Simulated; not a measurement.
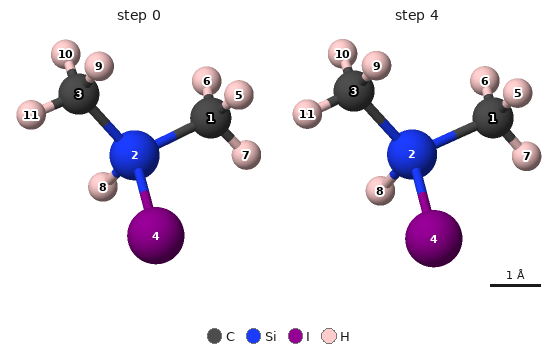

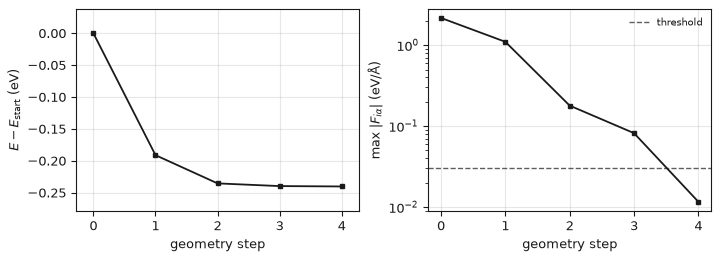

First and last geometry of a relaxation of C2H7ISi (coarse preliminary run), with the history of the run. The picture is a ball-and-stick view, seen at a tilt.

The start comes from a force field.

All numbers below come from RKS PBE-D4/def2-SVP. Settings: force threshold 0.03 eV/Å; at most 200 steps.

What do the curves and the structures tell?

It converged. Over 4 geometry steps the energy falls by 0.240 eV. Largest force component: 2.2 eV/Å at the start, 0.012 eV/Å at the end. The atom that moves furthest after the best rigid fit is C1 (0.091 Å). By element the largest moves are C 0.091 Å, H 0.083 Å, I 0.065 Å, Si 0.019 Å. Among the contacts that change: C1–Si2 1.798 → 1.883 Å, Si2–C3 1.818 → 1.883 Å, Si2–H8 1.445 → 1.505 Å, Si2–I4 2.449 → 2.490 Å. Bond angles that change, for instance: Si2–C1–H6 115.3° → 109.8°, H5–C1–H7 103.1° → 108.3°, I4–Si2–H8 110.3° → 105.9°. The run took roughly 22 core-seconds on a shared host.
